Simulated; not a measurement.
```sh
dft run in.yaml --threads 2 --pin off --events-out ev --progress --plain --max-ram 4352MiB
```

```yaml
crystal:
  periodic: [false, false, false]
  atoms:
    - {symbol: C, position_ang: [-0.799892, 1.248483, -0.716962]}
    - {symbol: Ga, position_ang: [0.044751, -0.157607, -0.045047]}
    - {symbol: C, position_ang: [0.913269, -1.720129, 0.473385]}
    - {symbol: C, position_ang: [1.479953, -2.723502, 0.836381]}
    - {symbol: H, position_ang: [-0.242506, 2.111273, -1.059746]}
    - {symbol: H, position_ang: [1.979879, -3.610852, 1.153256]}
    - {symbol: H, position_ang: [-1.865621, 1.370194, -0.568880]}
basis:
  gaussian: {orbitals: def2-TZVPP}
hamiltonian: {xc: pbe0, dispersion: d4}
output: {orbitals: {seedname: orbitals}}
```

Work out the structure from the coordinates.

The molecule is C3H3Ga. Coordination: 1 C trigonal planar; 1 Ga linear; 2 C linear.

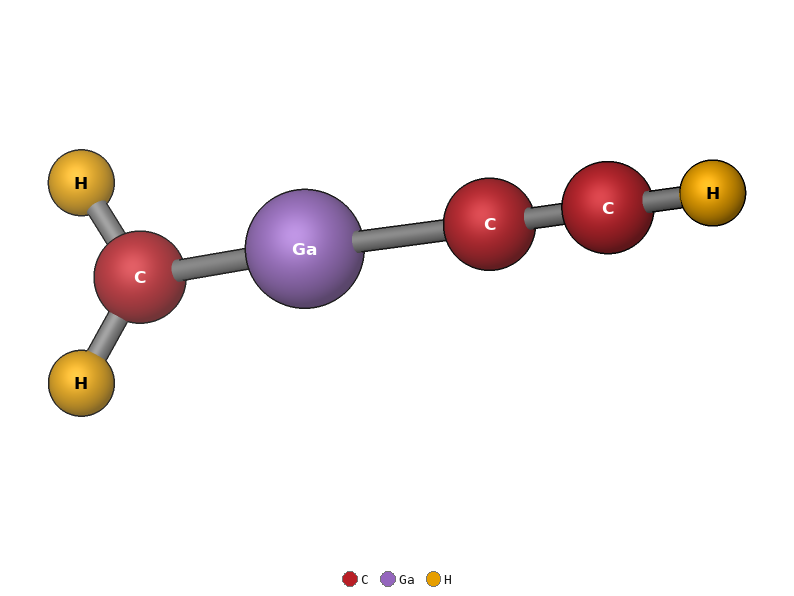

Cost: a run of the PBE0-D4/def2-TZVPP calculation behind this (7 atoms in its input) took 4.3 s on 2 threads of Intel Xeon Platinum 8259CL. The host was shared, and the program was a development build.
